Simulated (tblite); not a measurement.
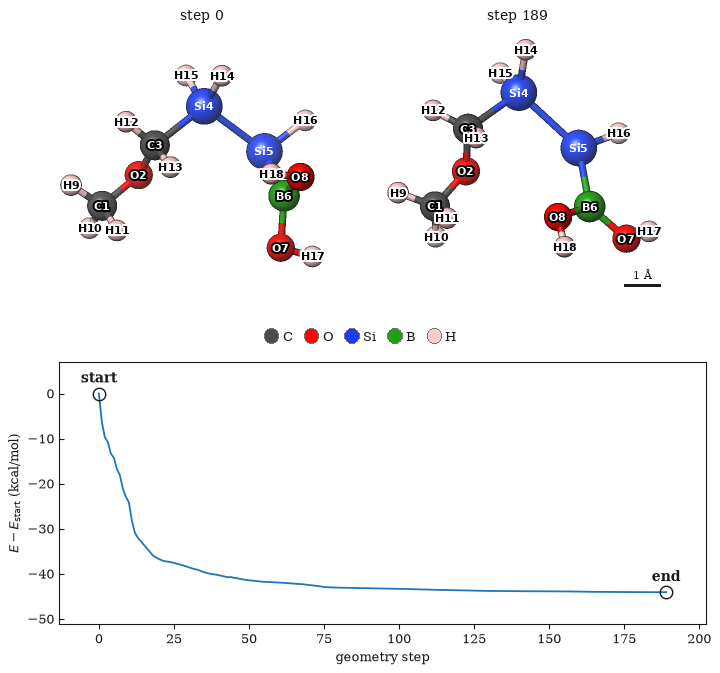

First and last geometry of a relaxation of C$_{2}$H$_{10}$BO$_{3}$Si$_{2}$ (multiplicity 2), with the history of the run. The picture is a ball-and-stick view, seen face on.

All numbers below come from tblite, GFN2-xTB geometry optimisation, gas phase. 

**What do the curves and the structures tell?**

It converged. The energy falls by 44.1 kcal/mol in 189 geometry steps. The atom that moves furthest after the best rigid fit is H18 (2.15 Å). Largest moves by element: H 2.15 Å, O 1.99 Å, C 0.57 Å, Si 0.42 Å, B 0.42 Å. Near-neighbour distances that change, for instance: B6–O8 1.462 → 1.358 Å, B6–O7 1.462 → 1.371 Å, Si4–Si5 2.224 → 2.277 Å, C3–Si4 1.861 → 1.908 Å. Bond angles that change, for instance: Si4–Si5–B6 108.7° → 129.5°, B6–O7–H17 104.0° → 117.0°, Si5–Si4–H14 109.3° → 120.3°. Among other motions, groups turn about B6–O7 by about 90°, B6–O8 by about 90°.

```
step  E − E(0), kcal/mol
   0                0.00
   1               -6.34
   2               -9.72
   3              -10.80
   4              -13.36
   5              -14.23
   6              -16.74
   7              -18.11
   8              -21.14
   9              -22.95
  10              -24.16
  19              -36.34
  29              -38.34
  38              -40.10
  48              -41.23
  57              -41.85
  67              -42.26
  76              -42.98
  85              -43.16
  95              -43.26
 104              -43.40
 114              -43.57
 123              -43.70
 132              -43.82
 142              -43.86
 151              -43.88
 161              -43.98
 170              -44.03
 180              -44.07
 189              -44.08
```

Cost: the GFN2-xTB geometry optimisation behind this (18 atoms in its input) took 1.3 s on one thread of Arm Neoverse V2, with a peak memory of 0.18 GiB. The host was shared with other jobs.
